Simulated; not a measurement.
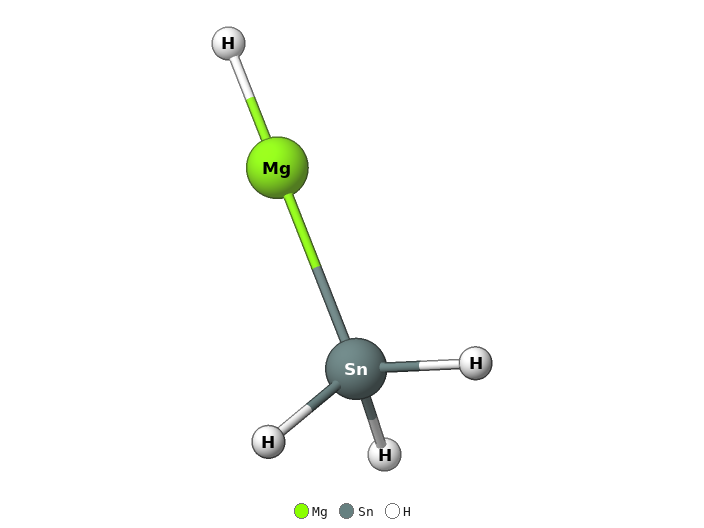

Simulated data, not a measurement (program: the program).

The picture shows a molecular structure as a ball-and-stick model.

Describe the molecule.

It has 6 atoms: 4 hydrogen, 1 magnesium and 1 tin (H4MgSn). SMILES: `[MgH][SnH3]`. This geometry has C3v symmetry. Coordination: 1 Mg linear; 1 Sn tetrahedral.

Cost: the PBE0-D4/def2-TZVP relaxation behind this (6 atoms in its input) took 9.5 s (wall time) on 2 threads of Arm Neoverse V1. The host was shared, and the program was a development build.
